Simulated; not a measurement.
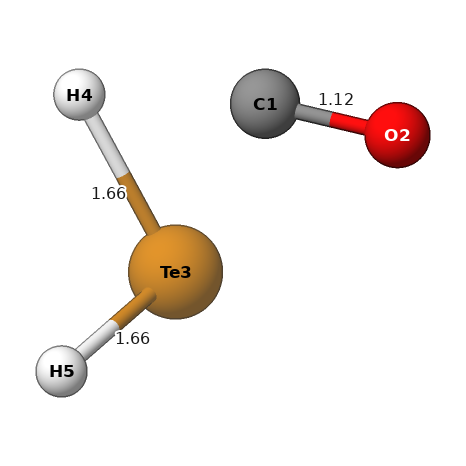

The numbers beside the sticks are distances in Å. Sticks don't show bond order. The computed structure is the end point of a PBE0-D4/def2-TZVP optimisation.

Which of the marked bonds are single, double, triple or aromatic?

C1–O2 triple; Te3–H4 single; Te3–H5 single. This is one Lewis structure.

Give the structure as SMILES.

[C-]#[O+].[TeH2]

Run time: the PBE0-D4/def2-TZVP relaxation behind this (5 atoms in its input) took 26 s on 2 threads of Arm Neoverse V1. The host was shared, and the program was a development build.
